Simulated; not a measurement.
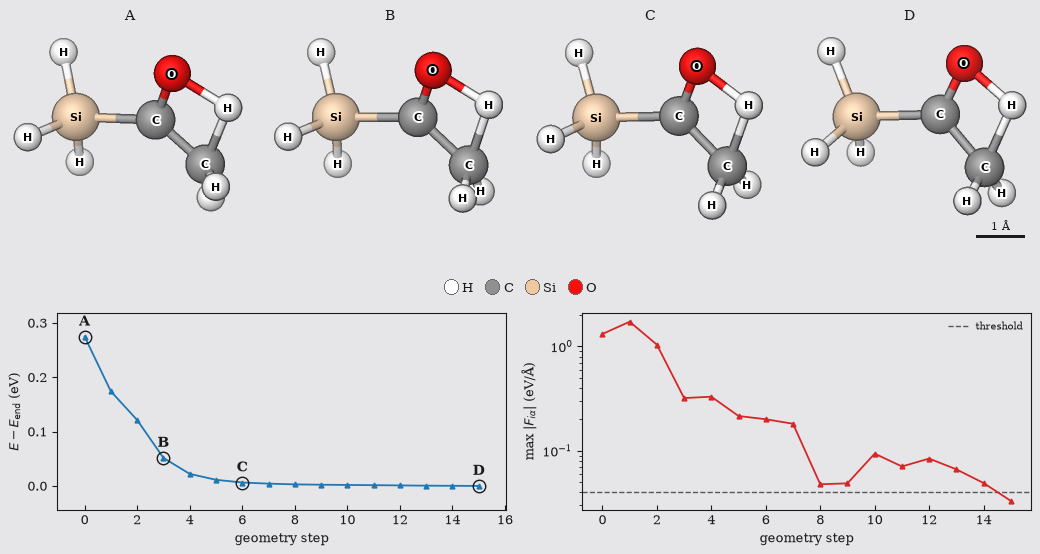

Frames of a constrained relaxation of C$_{2}$H$_{6}$OSi, marked on the history of the run. The picture is a ball-and-stick view, seen at a tilt.

The reaction that was planned forms H1–O5 and breaks H1–C2 (atoms numbered from 1 in input order).

Level of theory: RKS PBE0-D4/def2-SVP.

Input file:
```yaml
crystal:
  periodic: [false, false, false]
  atoms:
    - {symbol: H, position_ang: [-0.858600, 0.947000, -1.656100]}
    - {symbol: C, position_ang: [0.204400, -0.075700, -1.465900]}
    - {symbol: C, position_ang: [-0.253900, 0.306200, -0.199400]}
    - {symbol: Si, position_ang: [0.081400, -0.397600, 1.527100]}
    - {symbol: O, position_ang: [-1.073200, 1.295100, -0.342500]}
    - {symbol: H, position_ang: [0.590100, -1.069300, -1.660800]}
    - {symbol: H, position_ang: [0.776100, 0.685500, -1.988900]}
    - {symbol: H, position_ang: [1.058400, 0.487300, 2.164200]}
    - {symbol: H, position_ang: [-1.163000, -0.441400, 2.290400]}
    - {symbol: H, position_ang: [0.638300, -1.737100, 1.331900]}
basis:
  gaussian: {orbitals: def2-SVP}
hamiltonian: {xc: pbe0, dispersion: d4}
relax: {f_tol: 0.04, max_steps: 150, escape_saddle: false, constraints: [{distance: [0, 4]}, {distance: [0, 1]}]}
```

Launched with:
```bash
dft run in.yaml --threads 4 --pin off --events-out ev --progress --plain --max-ram 9574MiB
```

> Describe the path.

After 15 geometry steps the energy has fallen by 0.275 eV. Largest force component left free by the constraints: 1.3 eV/Å at the start, 0.033 eV/Å at the end. H7 moves most after the best rigid fit: 0.67 Å. By element the largest moves are H 0.67 Å, O 0.59 Å, C 0.25 Å, Si 0.04 Å. Among the contacts that change: C2–C3 1.400 → 1.478 Å, C3–O5 1.292 → 1.240 Å, Si4–H10 1.464 → 1.493 Å, C3–Si4 1.894 → 1.918 Å. Bond angles that change, for instance: C3–C2–H6 122.0° → 114.9°, C2–C3–Si4 131.7° → 129.4°. Among other motions, groups turn about C3–Si4 by about 35°. From step 0 to 3: H7 moves most (0.37 Å), energy −0.223 eV. From step 3 to 6: H7 moves most (0.28 Å), energy −0.045 eV. From step 6 to 15: H8 moves most (0.33 Å), energy −0.006 eV.

| step | E − E(0), eV | largest force component, eV/Å |
| --- | --- | --- |
| 0 | 0.0000 | 1.3160 |
| 1 | -0.1008 | 1.7259 |
| 2 | -0.1534 | 1.0396 |
| 3 | -0.2232 | 0.3198 |
| 4 | -0.2526 | 0.3296 |
| 5 | -0.2635 | 0.2153 |
| 6 | -0.2685 | 0.2005 |
| 7 | -0.2706 | 0.1814 |
| 8 | -0.2719 | 0.0477 |
| 9 | -0.2725 | 0.0487 |
| 10 | -0.2730 | 0.0939 |
| 11 | -0.2734 | 0.0707 |
| 12 | -0.2738 | 0.0841 |
| 13 | -0.2743 | 0.0663 |
| 14 | -0.2745 | 0.0490 |
| 15 | -0.2748 | 0.0331 |

The PBE0-D4/def2-SVP run behind this (10 atoms in its input) took 14 s of wall time on 4 threads of Arm Neoverse V2. The host was shared with other jobs. The program was a development build.
